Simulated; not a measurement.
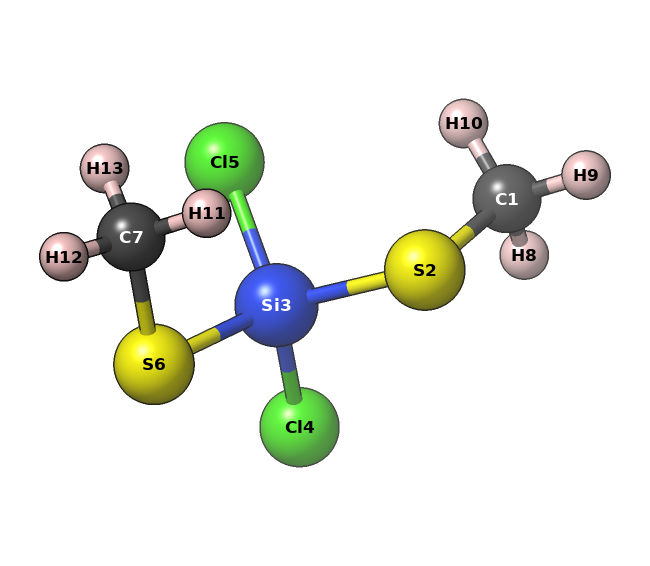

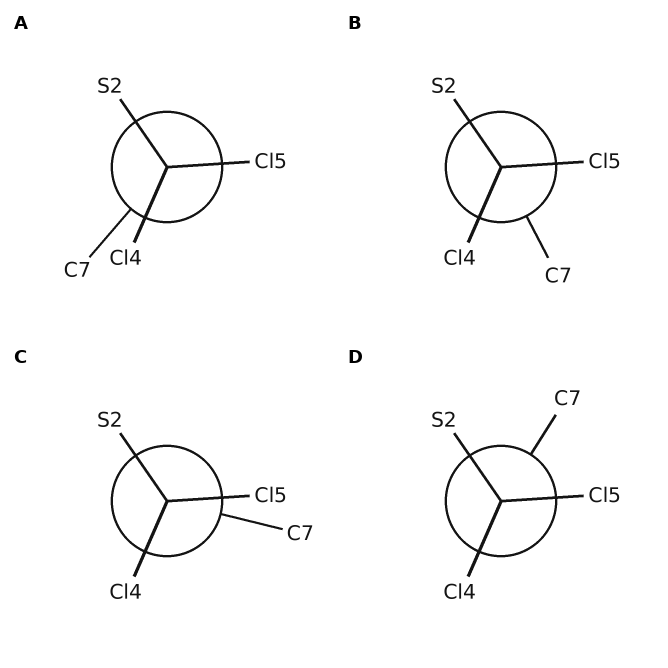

Atoms fade into the background with distance from the viewer. Bonds that would overlap in a projection are set slightly apart. Computed geometry: PBE-D4/def2-SVP optimisation. No frequency run is at hand to confirm it as a minimum.

### Which Newman projection shows the view along Si3–S6, with Si3 in front?

D. The torsion angle Cl4–Si3–S6–C7 is −171°, antiperiplanar (anti).

Time and hardware: the run behind this (13 atoms in its input) needed 31 s on 2 threads of AMD EPYC 7R13. The host was shared with other jobs. The program was a development build.
